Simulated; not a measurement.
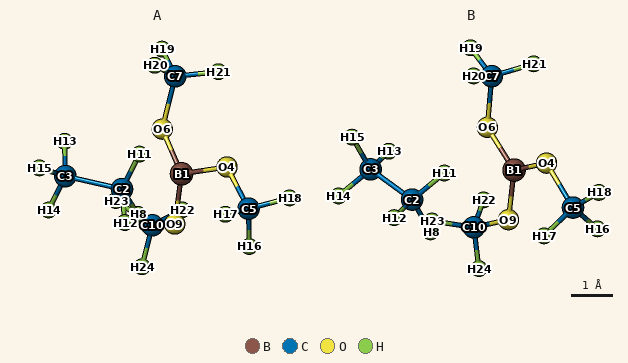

Two geometries of C₅H₁₅BO₃ (started from a transition state, displaced along its imaginary mode), drawn at one scale. One is the start of a relaxation, the other its converged end. A ball-and-stick model, seen at a tilt.

Computed with RKS PBE0-D4/def2-TZVP. (force threshold 0.005 eV/Å; at most 200 steps)

Q: Which geometry has the lower energy?

A: Structure B is the relaxed one. The atom that moves furthest after the best rigid fit is H12 (1.28 Å). By element the largest moves are H 1.28 Å, C 0.78 Å, B 0.58 Å, O 0.55 Å. Among the contacts that change: B1–H8 1.571 → 3.021 Å, B1–C2 2.044 → 3.399 Å, B1–O9 1.432 → 1.363 Å, B1–O4 1.397 → 1.362 Å. Among the angles between lasting bonds that change: H8–C2–H11 132.3° → 107.4°, H8–C2–H12 92.0° → 107.5°, C3–C2–H8 103.3° → 111.4°. Over 25 accepted moves (28 points after the start) the energy falls by 201.1 kJ/mol. Largest force component: 2.2 eV/Å at the start, 0.0025 eV/Å at the end. The line search rejected the trial steps at points 11, 12, 27 of the run, counted from 0. The forces were under the threshold at step 25 (counted from 0), but the run went on from there.

Time and hardware: the PBE0-D4/def2-TZVP run behind this (24 atoms in its input) needed 98 s of wall time on one NVIDIA H100 GPU, with 4 threads (processor not recorded). The command was `dft run in.yaml --threads 4 --pin off --events-out ev --progress --plain --max-ram 66560MiB --backend cuda --devices 0, --max-vram 37GiB`. The GPU was shared with other jobs. The program was a development build.
